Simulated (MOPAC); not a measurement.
**SiH4S2 (Si(SH)2H2): levels of theory compared**

Aim: a comparison of 3 runs (AM1, PM6-D3H4, PM7) of SiH4S2 (Si(SH)2H2). 

Program for the calculation: MOPAC 23.2.5.

4 further runs of the same task are left out: 4 set aside as unsound or not needed.

## 1. The molecule

SiH4S2: 7 atoms, total charge 0, spin state singlet. As SMILES, `[H][Si]([H])(S)S`. Geometry: relaxed at GFN2-xTB. This is one conformer, not always the lowest.

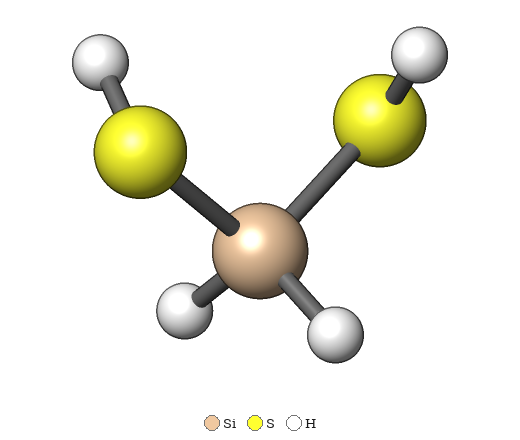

The structure, seen from a chosen angle (silicon light orange, sulfur yellow, hydrogen white).

## 2. Energy and forces at AM1 (run 1)

File calc.mop:

```
AM1 DISP GRADIENTS BONDS 1SCF AUX(PRECISION=6) THREADS=1
gradient of H4S2Si

Si -0.583400 1 0.014250 1 -0.409250 1
S -0.603500 1 0.007430 1 1.739450 1
H 0.303320 1 0.958540 1 1.913240 1
S 1.430050 1 -0.028830 1 -1.160560 1
H 1.870060 1 -1.011260 1 -0.387070 1
H -1.124790 1 1.256010 1 -0.923000 1
H -1.291740 1 -1.196140 1 -0.772830 1
```

Started as:

```
mopac calc.mop
```

calc.out:

```text
MOPAC v23.2.5
AM1 CALCULATION RESULTS
[...]
           Empirical Formula: H4 Si S2  =     7 atoms
      MOLECULAR POINT GROUP   :   C2
[...]
     SCF FIELD WAS ACHIEVED
[...]
                              SUM =          4.19095 KCAL/MOL = FINAL HEAT OF FORMATION
          TOTAL ENERGY            =       -527.36651 EV
          ELECTRONIC ENERGY       =      -1331.57210 EV
          CORE-CORE REPULSION     =        804.20558 EV
          COSMO AREA              =        124.47 SQUARE ANGSTROMS
          COSMO VOLUME            =        117.03 CUBIC ANGSTROMS
          GRADIENT NORM           =         62.36798          =       23.57288 PER ATOM
          IONIZATION POTENTIAL    =          9.873243 EV
          HOMO LUMO ENERGIES (EV) =         -9.873 -1.946
          NO. OF FILLED LEVELS    =         10
          MOLECULAR WEIGHT        =         96.2371         POINT GROUP:  C2
[...]
              NET ATOMIC CHARGES AND DIPOLE CONTRIBUTIONS
  ATOM NO.   TYPE          CHARGE      No. of ELECS.   s-Pop       p-Pop
    1         Si           0.674368        3.3256     0.85011     2.47553
    2          S          -0.306706        6.3067     1.91774     4.38896
    3          H           0.095642        0.9044     0.90436
    4          S          -0.306921        6.3069     1.91779     4.38913
    5          H           0.095588        0.9044     0.90441
    6          H          -0.126018        1.1260     1.12602
    7          H          -0.125953        1.1260     1.12595
 DIPOLE           X         Y         Z       TOTAL
 POINT-CHG.    -0.649     0.017    -0.450     0.789
 HYBRID         0.690    -0.015     0.485     0.844
 SUM            0.041     0.002     0.036     0.054
[...]
 * JOB ENDED NORMALLY *
[...]
```

Wall time 0.04 s (1 thread of Arm Neoverse N1, shared host).

## 3. Energy and forces at PM6-D3H4 (run 2)

File input.mop:

```
PM6-D3H4 1SCF BONDS GRADIENTS DISP THREADS=1 AUX(PRECISION=6)
H4S2Si charge 0

Si    -0.583400 1     0.014250 1    -0.409250 1
S     -0.603500 1     0.007430 1     1.739450 1
H      0.303320 1     0.958540 1     1.913240 1
S      1.430050 1    -0.028830 1    -1.160560 1
H      1.870060 1    -1.011260 1    -0.387070 1
H     -1.124790 1     1.256010 1    -0.923000 1
H     -1.291740 1    -1.196140 1    -0.772830 1
```

Started as:

```
mopac input.mop
```

input.out:

```text
MOPAC v23.2.5
PM6-D3H4 CALCULATION RESULTS
[...]
           Empirical Formula: H4 Si S2  =     7 atoms
      MOLECULAR POINT GROUP   :   C2
[...]
     SCF FIELD WAS ACHIEVED
[...]
                              SUM =        -22.72649 KCAL/MOL = FINAL HEAT OF FORMATION
          TOTAL ENERGY            =       -477.37033 EV
          ELECTRONIC ENERGY       =      -1216.97482 EV
          CORE-CORE REPULSION     =        739.60450 EV
          COSMO AREA              =        124.47 SQUARE ANGSTROMS
          COSMO VOLUME            =        117.03 CUBIC ANGSTROMS
          GRADIENT NORM           =         45.96423          =       17.37285 PER ATOM
          IONIZATION POTENTIAL    =          9.418492 EV
          HOMO LUMO ENERGIES (EV) =         -9.418 -0.532
          NO. OF FILLED LEVELS    =         10
          MOLECULAR WEIGHT        =         96.2371         POINT GROUP:  C2
[...]
              NET ATOMIC CHARGES AND DIPOLE CONTRIBUTIONS
  ATOM NO.   TYPE          CHARGE      No. of ELECS.   s-Pop       p-Pop       d-Pop
    1         Si           0.534146        3.4659     1.17654     1.61234     0.67697
    2          S          -0.474862        6.4749     1.90803     4.45079     0.11603
    3          H           0.209263        0.7907     0.79074
    4          S          -0.475195        6.4752     1.90812     4.45106     0.11601
    5          H           0.209234        0.7908     0.79077
    6          H          -0.001304        1.0013     1.00130
    7          H          -0.001282        1.0013     1.00128
 DIPOLE           X         Y         Z       TOTAL
 POINT-CHG.    -1.185     0.032    -0.824     1.444
 HYBRID         0.776    -0.020     0.544     0.948
 SUM           -0.409     0.012    -0.280     0.495
[...]
 * JOB ENDED NORMALLY *
[...]
```

Run time: 0.04 s. Hardware: 1 thread of Arm Neoverse N1, shared host.

## 4. Energy and gradient at PM7 (run 3)

File job.mop:

```
PM7 1SCF DISP GRADIENTS BONDS AUX(PRECISION=9) THREADS=1
Si(SH)2H2, PM7

Si -0.583400 1 0.014250 1 -0.409250 1
S -0.603500 1 0.007430 1 1.739450 1
H 0.303320 1 0.958540 1 1.913240 1
S 1.430050 1 -0.028830 1 -1.160560 1
H 1.870060 1 -1.011260 1 -0.387070 1
H -1.124790 1 1.256010 1 -0.923000 1
H -1.291740 1 -1.196140 1 -0.772830 1
```

Started as:

```
mopac job.mop
```

job.out:

```text
MOPAC v23.2.5
PM7 CALCULATION RESULTS
[...]
           Empirical Formula: H4 Si S2  =     7 atoms
      MOLECULAR POINT GROUP   :   C2
[...]
     SCF FIELD WAS ACHIEVED
[...]
                              SUM =        -20.71615 KCAL/MOL = FINAL HEAT OF FORMATION
          TOTAL ENERGY            =       -509.98190 EV
          ELECTRONIC ENERGY       =      -1290.43303 EV
          CORE-CORE REPULSION     =        780.45113 EV
          COSMO AREA              =        124.47 SQUARE ANGSTROMS
          COSMO VOLUME            =        117.03 CUBIC ANGSTROMS
          GRADIENT NORM           =         42.53336          =       16.07610 PER ATOM
          IONIZATION POTENTIAL    =          9.515154 EV
          HOMO LUMO ENERGIES (EV) =         -9.515 -1.206
          NO. OF FILLED LEVELS    =         10
          MOLECULAR WEIGHT        =         96.2371         POINT GROUP:  C2
[...]
              NET ATOMIC CHARGES AND DIPOLE CONTRIBUTIONS
  ATOM NO.   TYPE          CHARGE      No. of ELECS.   s-Pop       p-Pop       d-Pop
    1         Si           0.128002        3.8720     0.88662     2.83343     0.15195
    2          S          -0.319974        6.3200     1.87558     4.33509     0.10931
    3          H           0.181840        0.8182     0.81816
    4          S          -0.320134        6.3201     1.87568     4.33516     0.10929
    5          H           0.181812        0.8182     0.81819
    6          H           0.074215        0.9258     0.92578
    7          H           0.074240        0.9258     0.92576
 DIPOLE           X         Y         Z       TOTAL
 POINT-CHG.    -0.594     0.017    -0.412     0.723
 HYBRID         0.731    -0.018     0.514     0.894
 SUM            0.138    -0.001     0.102     0.171
[...]
 * JOB ENDED NORMALLY *
[...]
```

Run time: 0.04 s. Hardware: 1 thread of Arm Neoverse N1, shared host.

## 5. The series

```
run     level  heat of formation (kcal/mol)  dipole moment (D)  HOMO energy (eV)  LUMO energy (eV)  wall time
  1       AM1                          4.19               0.05             -9.87             -1.95     0.04 s
  2  PM6-D3H4                        -22.73               0.50             -9.42             -0.53     0.04 s
  3       PM7                        -20.72               0.17             -9.52             -1.21     0.04 s
```

## 6. Summary of results

| quantity | value |
| --- | --- |
| run 3: total energy | -18.74149 Eh |
| run 3: dipole moment | 0.17 D |
| run 3: HOMO energy | -9.52 eV |
| run 3: LUMO energy | -1.21 eV |
| run 3: HOMO–LUMO gap | 8.31 eV |
| run 3: dispersion energy | -0.84 kJ/mol |
| run 3: heat of formation at this unrelaxed shape | -20.7 kcal/mol |
| run 3: largest force on an atom | 0.807 eV/Å |

The dipole moment (its size) runs from 0.05 D (AM1) to 0.50 D (PM6-D3H4). The two dipoles point in opposite directions. The HOMO–LUMO gap runs from 7.93 eV (AM1) to 8.89 eV (PM6-D3H4). Force-field and semi-empirical energies have zeros of their own, so their totals don't compare. All runs together took 0.12 s, the longest 0.04 s.
